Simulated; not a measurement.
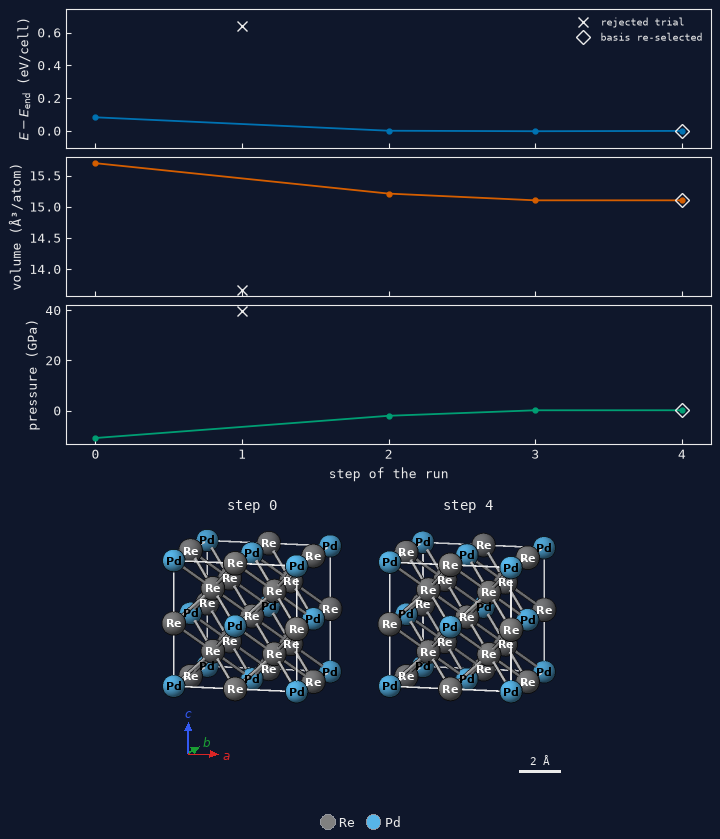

First and last geometry of a relaxation of a crystal of Re$_{3}$Pd (built on the BiF3 (D0_3)_225 type) (coarse preliminary run), with the history of the run. A ball-and-stick model of the conventional cell (4 times the calculation's cell), seen slightly off an axis. Lengths and directions refer to the drawn axes.

Case: BiF3 (D0_3) type (Fm-3m, No. 225).

All numbers below come from DFT PBE, scalar-relativistic, plane waves, PAW. Set-up: plane-wave cutoff 420 eV; k-point mesh 6 × 6 × 6; occupations gaussian; smearing width 0.1 eV; no spin polarisation; cell and atoms relaxed; force threshold 0.04 eV/Å; at most 70 steps.

> Did the run converge, and what did it change?

It converged. No atom moves by more than 0.005 Å relative to the cell. The volume changes by −3.8 %, with a = b = c 6.310 → 6.229 Å (−1.3 %). Among the contacts that change: Pd–Re 2.732 → 2.697 Å, Re–Re 2.732 → 2.697 Å. The space group stays Fm-3m (No. 225). Over 2 accepted moves (4 points after the start) the energy falls by 83.0 meV per cell of the calculation. All forces vanish by symmetry, so only the cell relaxes. Pressure: −10.89 GPa at the start and 0.16 GPa at the end. The line search rejected the trial step at point 1 of the run. The SCF was repeated once at an unchanged geometry on a basis and grid sized afresh for the cell, which shifted the energy by 2.0 meV per cell of the calculation at most. Cost: 11 s on 1 thread of Arm Neoverse V2, on a shared host, peak memory 0.34 GiB.
